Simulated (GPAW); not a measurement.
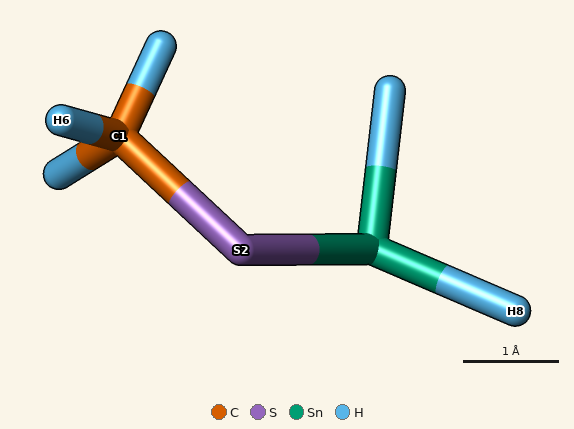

Fig. 1: The structure as given in the input (stick view, seen at a tilt; atoms are numbered from 1 in the order of the input). Sticks mark near contacts. Bond lengths as drawn: C–H 1.09 Å, C–S 1.81 Å, H–Sn 1.72 to 1.73 Å and S–Sn 2.40 Å.

# CH5SSn (charge +3): property calculation (part 1 of 2)

System: CH5SSn, charge +3, multiplicity 2.
Method: RPBE/dzp, UKS, scalar-relativistic datasets (GPAW 26.7.0).

Some settings of this run were made unusual or wrong on purpose. The geometry comes from this level: PBE0-D4/def2-TZVP.

### Input file (run_sp.py)
```python
from ase.io.zmatrix import parse_zmatrix
from gpaw import GPAW

# Atomic positions
zmat = """
C
S 1 r2
Sn 2 r3 1 a3
H 1 r4 2 a4 3 d4
H 1 r5 4 a5 2 d5
H 1 r6 4 a6 5 d6
H 3 r7 2 a7 1 d7
H 3 r8 7 a8 5 d8
"""
values = dict(r2=1.814668, r3=2.401686, a3=100.83976, r4=1.089563, a4=111.23367, d4=69.07878, r5=1.089839, a5=109.91804, d5=123.92175, r6=1.090169, a6=108.63682, d6=118.98591, r7=1.731177, a7=106.05724, d7=44.45186, r8=1.723284, a8=109.99695, d8=-132.85457)
mol = parse_zmatrix(zmat, defs=values)
mol.center(vacuum=4.5)
mol.set_initial_magnetic_moments([0.333333, 0.333333, 0.333333, 0.0, 0.0, 0.0, 0.0, 0.0])

# Ground state
dft = GPAW(mode="lcao",
           basis="dzp",
           h=0.2,
           xc="RPBE",
           charge=3,
           occupations={"name": "fermi-dirac", "width": 0.02, "fixmagmom": True},
           maxiter=67,
           symmetry="off",
           txt="-")
mol.calc = dft

energy = mol.get_potential_energy()
print(f"Energy                  {energy:.5f} eV")
forces = mol.get_forces()
print("Forces (eV/Ang)")
for symbol, f in zip(mol.symbols, forces):
    print(f'{symbol:2} {f[0]:9.4f} {f[1]:9.4f} {f[2]:9.4f}')
```

Machine: 1 thread of Arm Neoverse V1, 24 GiB of memory available, shared host.

Launched with:
```bash
OMP_NUM_THREADS=1 python run_sp.py
```

### Output
```
__  _  _
 | _ |_)|_||  |
 |__||  | ||/\| - 26.7.0

units:  Angstrom and eV
cores:  1
OpenMP: False

Versions:
  Python: 3.12.14
  ASE:    3.29.0
  Numpy:  2.5.5
  Scipy:  1.18.1
  Libxc:  7.0.0

        _gpaw.cpython-312-aarch64-linux-gnu.so

Input parameters:
  mode=LCAO(),
  basis={'default': 'dzp'},
  charge=3,
  h=0.2,
  maxiter=67,
  occupations=Occupations(name='fermi-dirac', width=0.02, fixmagmom=True),
  symmetry=Symmetry(point_group=False, time_reversal=False),
  xc=XC(name='RPBE')
         .--------------------------------.
        /|                                |
       / |                                |
      /  |                                |
     /   |                                |
    /    |                                |
   /     |                                |
  /      |                                |
 *       |           H                    |
 |       |                                |
 |       |      H       Sn  H             |
 |       |                                |
 |       |     H C   S                    |
 |       |      H                         |
 |       .--------------------------------.
 |      /                                /
 |     /                                /
 |    /                                /
 |   /                                /
 |  /                                /
 | /                                /
 |/                                /
 *--------------------------------*

Atoms  # Å, Bohr magnetons
|   | symbol |        x |        y |        z |    initial magnetic moments |
|---|--------|----------|----------|----------|-----------------------------|
| 0 |      C | 4.898526 | 5.535824 | 5.448638 | ( 0.0000,  0.0000,  0.3333) |
| 1 |      S | 6.713194 | 5.535824 | 5.448638 | ( 0.0000,  0.0000,  0.3333) |
| 2 |     Sn | 7.164862 | 7.894657 | 5.448638 | ( 0.0000,  0.0000,  0.3333) |
| 3 |      H | 4.503917 | 5.898477 | 4.500000 | ( 0.0000,  0.0000,  0.0000) |
| 4 |      H | 4.500000 | 6.132492 | 6.268951 | ( 0.0000,  0.0000,  0.0000) |
| 5 |      H | 4.586183 | 4.500000 | 5.582720 | ( 0.0000,  0.0000,  0.0000) |
| 6 |      H | 6.088535 | 8.588290 | 6.613699 | ( 0.0000,  0.0000,  0.0000) |
| 7 |      H | 8.792773 | 8.026529 | 5.998387 | ( 0.0000,  0.0000,  0.0000) |

Unit cell  # Å
| periodic |         x |         y |         z |   lengths |    angles |
|----------|-----------|-----------|-----------|-----------|-----------|
|       no | 13.292773 |  0.000000 |  0.000000 | 13.292773 | 90.000000 |
|       no |  0.000000 | 13.088290 |  0.000000 | 13.088290 | 90.000000 |
|       no |  0.000000 |  0.000000 | 11.113699 | 11.113699 | 90.000000 |

Number of symmetries: 1
Symmetry operations  # r_c * U_cc + t_c -> r_c
|   | kind |            matrix            |
|---|------|------------------------------|
| 0 |  E   |  1, 0, 0,  0, 1, 0,  0, 0, 1 |

BZ-sampling:
  Number of BZ points: 1
  Number of IBZ points: 1

  Monkhorst-Pack size: [1, 1, 1]
  Monkhorst-Pack shift: [0, 0, 0]

K-points  # in reciprocal-cell coordinates
|   |                                coordinates |     weight |
|---|--------------------------------------------|------------|
| 0 | (  0.00000000,   0.00000000,   0.00000000) | 1.00000000 |

basis functions: 74
Spin-components: 2 (collinear spins)
Bands:           21
Projectors:      31
Spin-degeneracy: 1
Datatype:        <class 'float'>

  Storage: CPU
  Wave functions: 24_864 bytes (24_864 per core)

Parallelization:
  kpt:    1
  domain: 1
  band:   1

Density:
  Valence electrons: 29.0
  Components: 2
  Grid points: [68 64 56]
  Charge: 3.0  # |e|

Potential:
  Grid points: [68 64 56]

species:
  C:
    name:    Carbon
    Z:       6.0
    valence: 4
    core:    2
    charge:  0.0  # [|e|]
    file:    C.RPBE.gz
    compensation charges:
      type: gauss
      rc: 0.20  # [Å]
      lmax: 2
    cutoffs:
      filter: 1.14  # [Å]
      core: 1.14  # [Å]
    projectors
    | kind |    occ | energy [eV] | rcut [Å] |
    |------|--------|-------------|----------|
    |   2s |  2.000 |     -13.815 |    0.635 |
    |   2p |  2.000 |      -5.254 |    0.635 |
    |    s |        |      13.396 |    0.635 |
    |    p |        |      21.957 |    0.635 |
    |    d |        |       0.000 |    0.635 |

    LCAO basis set for C:
      Name: dzp
      File: C.dzp.basis.gz
      Number of radial functions: 5
      Number of spherical harmonics: 13
        l=0, rc=5.5469 Bohr: 2s-sz confined orbital
        l=1, rc=6.6719 Bohr: 2p-sz confined orbital
        l=0, rc=3.0312 Bohr: 2s-dz split-valence wave
        l=1, rc=3.7500 Bohr: 2p-dz split-valence wave
        l=2, rc=6.6719 Bohr: d-type Gaussian polarization
      Number of RI-basis functions 0

  S:
    name:    Sulfur
    Z:       16.0
    valence: 6
    core:    10
    charge:  0.0  # [|e|]
    file:    S.RPBE.gz
    compensation charges:
      type: gauss
      rc: 0.24  # [Å]
      lmax: 2
    cutoffs:
      filter: 1.77  # [Å]
      core: 1.66  # [Å]
    projectors
    | kind |    occ | energy [eV] | rcut [Å] |
    |------|--------|-------------|----------|
    |   3s |  2.000 |     -17.247 |    0.974 |
    |   3p |  4.000 |      -6.991 |    0.979 |
    |    s |        |       9.964 |    0.974 |
    |    p |        |      20.220 |    0.979 |
    |    d |        |       0.000 |    0.900 |

    LCAO basis set for S:
      Name: dzp
      File: S.dzp.basis.gz
      Number of radial functions: 5
      Number of spherical harmonics: 13
        l=0, rc=5.5156 Bohr: 3s-sz confined orbital
        l=1, rc=6.9375 Bohr: 3p-sz confined orbital
        l=0, rc=3.0469 Bohr: 3s-dz split-valence wave
        l=1, rc=3.9375 Bohr: 3p-dz split-valence wave
        l=2, rc=6.9375 Bohr: d-type Gaussian polarization
      Number of RI-basis functions 0

  Sn:
    name:    Tin
    Z:       50.0
    valence: 14
    core:    36
    charge:  0.0  # [|e|]
    file:    Sn.RPBE.gz
    compensation charges:
      type: gauss
      rc: 0.38  # [Å]
      lmax: 2
    cutoffs:
      filter: 2.23  # [Å]
      core: 2.35  # [Å]
    projectors
    | kind |    occ | energy [eV] | rcut [Å] |
    |------|--------|-------------|----------|
    |   5s |  2.000 |     -10.465 |    1.201 |
    |   5p |  2.000 |      -3.644 |    1.270 |
    |   4d | 10.000 |     -25.852 |    1.185 |
    |    s |        |      16.747 |    1.201 |
    |    p |        |      23.567 |    1.270 |
    |    d |        |       1.359 |    1.185 |

    LCAO basis set for Sn:
      Name: dzp
      File: Sn.dzp.basis.gz
      Number of radial functions: 7
      Number of spherical harmonics: 23
        l=0, rc=7.1250 Bohr: 5s-sz confined orbital
        l=1, rc=9.5469 Bohr: 5p-sz confined orbital
        l=2, rc=4.0625 Bohr: 4d-sz confined orbital
        l=0, rc=4.1250 Bohr: 5s-dz split-valence wave
        l=1, rc=5.6719 Bohr: 5p-dz split-valence wave
        l=2, rc=2.5938 Bohr: 4d-dz split-valence wave
        l=2, rc=9.5469 Bohr: d-type Gaussian polarization
      Number of RI-basis functions 0

  H:
    name:    Hydrogen
    Z:       1.0
    valence: 1
    core:    0
    charge:  0.0  # [|e|]
    file:    H.RPBE.gz
    compensation charges:
      type: gauss
      rc: 0.15  # [Å]
      lmax: 2
    cutoffs:
      filter: 0.85  # [Å]
      core: 0.53  # [Å]
    projectors
    | kind |    occ | energy [eV] | rcut [Å] |
    |------|--------|-------------|----------|
    |   1s |  1.000 |      -6.572 |    0.476 |
    |    s |        |      20.639 |    0.476 |
    |    p |        |       0.000 |    0.476 |

    LCAO basis set for H:
      Name: dzp
      File: H.dzp.basis.gz
      Number of radial functions: 3
      Number of spherical harmonics: 5
        l=0, rc=6.4219 Bohr: 1s-sz confined orbital
        l=0, rc=3.6094 Bohr: 1s-dz split-valence wave
        l=1, rc=6.4219 Bohr: p-type Gaussian polarization
      Number of RI-basis functions 0

Reference energy: -179973.704757  # eV

eigensolver:
  <gpaw.new.lcao.eigensolver.LCAOEigensolver object at 0xfd57d1889b50>
density mixing:
  MSR1-Mixer
  Pratt-step length: 0.05
  Maximum mixing coefficient: 0.75
  Old densities: 10
  SVD Regularization: 0.005
  Good broyden scale: 1.0
  Trust region scale: 1.0
  Backstep threshold: 4.0
  History deletion threshold: 6.0
  Fourier metric: weight=20.0, sigma=0.015

occupation numbers:
  Fixed magnetic moment: 1.000
  Fermi-Dirac:
    width: 0.0200  # eV

FastPoissonSolver using
    Stencil: 6*3+1=19 point O(h^6) finite-difference Laplacian
    FFT axes: []
    FST axes: [np.int64(2), np.int64(1), np.int64(0)]

xc functional:
  name: RPBE with 2 nearest neighbor stencil
interpolation: tri-quintic # 5. degree polynomial

         .--------------------------------.
        /|                                |
       / |                                |
      /  |                                |
     /   |                                |
    /    |                                |
   /     |                                |
  /      |                                |
 *       |           H                    |
 |       |                                |
 |       |      H       Sn  H             |
 |       |                                |
 |       |     H C   S                    |
 |       |      H                         |
 |       .--------------------------------.
 |      /                                /
 |     /                                /
 |    /                                /
 |   /                                /
 |  /                                /
 | /                                /
 |/                                /
 *--------------------------------*
```

Cost: the GPAW run behind this (8 atoms in its input) needed 37 s of wall time on one thread of Arm Neoverse V1. The machine was shared with other jobs, which can slow a run.
